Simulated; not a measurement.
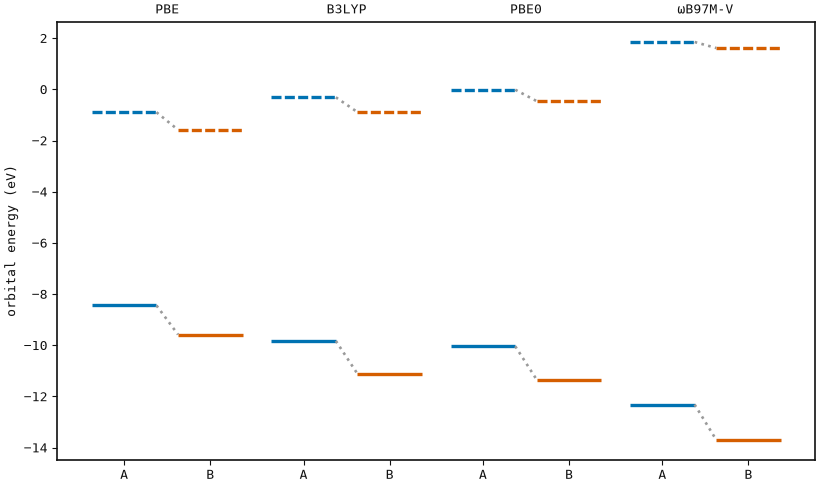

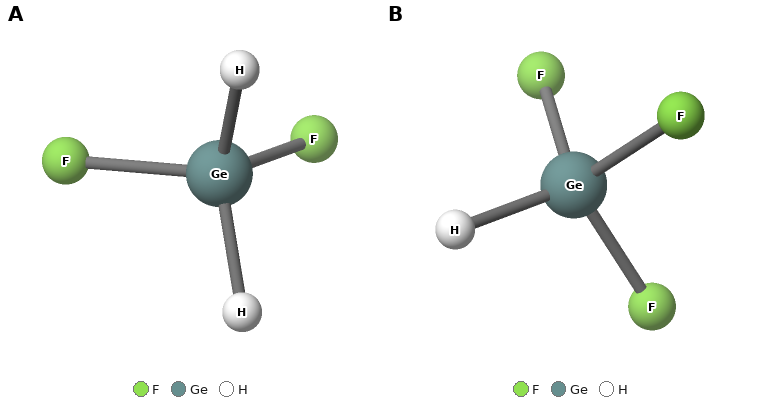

One change: A, GeH₂F₂ (SMILES [F][GeH2][F]), becomes B, GeHF₃ (SMILES [F][GeH]([F])[F]). H on Ge is replaced by F. HOMO (solid) and LUMO (dashed) computed in def2-TZVPP at PBE0-D4/def2-TZVP geometries, both minima by their frequencies, gas phase. Empty levels above zero depend strongly on the basis.

Question: What does the change do to HOMO and LUMO?

Answer: PBE: the HOMO falls by 1.14 eV, the LUMO falls by 0.68 eV, and the separation goes from 7.55 to 8.00 eV. B3LYP: the HOMO falls by 1.28 eV, the LUMO falls by 0.58 eV, and the separation goes from 9.52 to 10.23 eV. PBE0: the HOMO falls by 1.31 eV, the LUMO falls by 0.45 eV, and the separation goes from 10.02 to 10.89 eV. ωB97M-V: the HOMO falls by 1.37 eV, the LUMO falls by 0.23 eV, and the separation goes from 14.17 to 15.31 eV.

Question: Do the functionals agree on the effect?

Answer: They agree on the direction for both levels; the HOMO shift lies between −1.37 and −1.14 eV and the LUMO shift between −0.68 and −0.23 eV, while the separations themselves differ by up to 7.3 eV between functionals.
